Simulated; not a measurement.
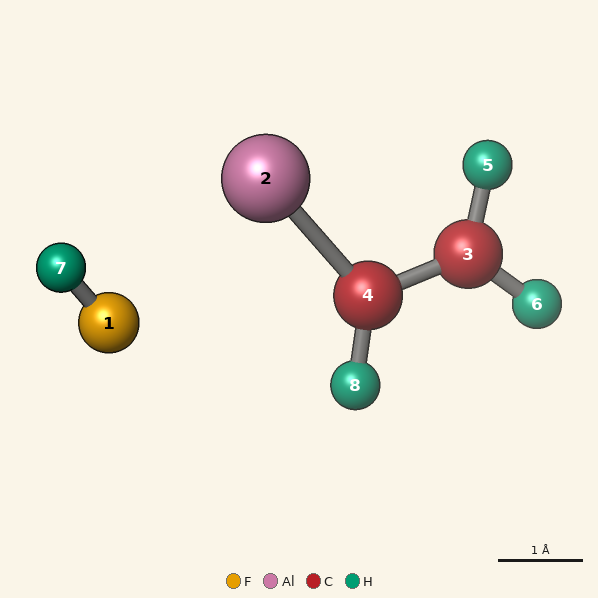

Orthographic view. Distant atoms are faded towards the background colour. Computed geometry: PBE0-D4/def2-TZVP optimisation. No frequency run is at hand to confirm it as a minimum.

List the bonded neighbours of every atom.

F1: H7
Al2: C4
C3: C4, H5, H6
C4: Al2, C3, H8
H5: C3
H6: C3
H7: F1
H8: C4

Timing: the PBE0-D4/def2-TZVP run behind this (8 atoms in its input) took 39 s of wall time on 2 threads of Arm Neoverse V1. The host was shared with other jobs. The program was a development build.
